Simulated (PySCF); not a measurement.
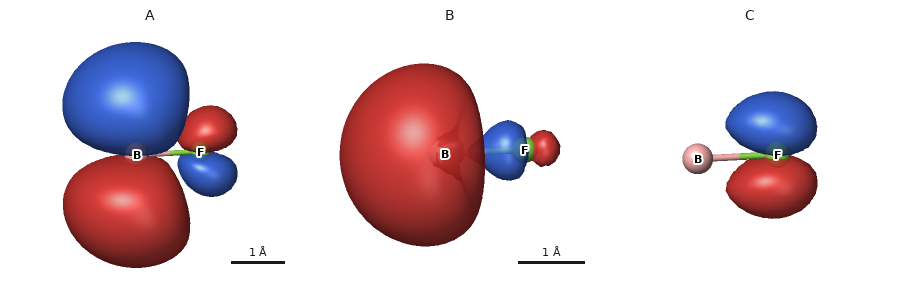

Figure. BF. Three frontier orbitals, each drawn at the value that holds 80 % of its norm (red and blue are the two phases), in no order; of a degenerate pair one member is drawn.

All numbers below come from PySCF 2.14.0, PBE0/x2c-SVPall, spin-free X2C-1e, Gaussian nucleus, at a bond length of 1.264 Å.

Name the orbitals and rank them from lowest to highest energy.

Orbital C: π, occupied, −14.91 eV; mainly on F (90 %).
Orbital B: σ, occupied, −7.88 eV; mainly on B (100 %).
Orbital A: π, empty, −0.93 eV; mainly on B (95 %).
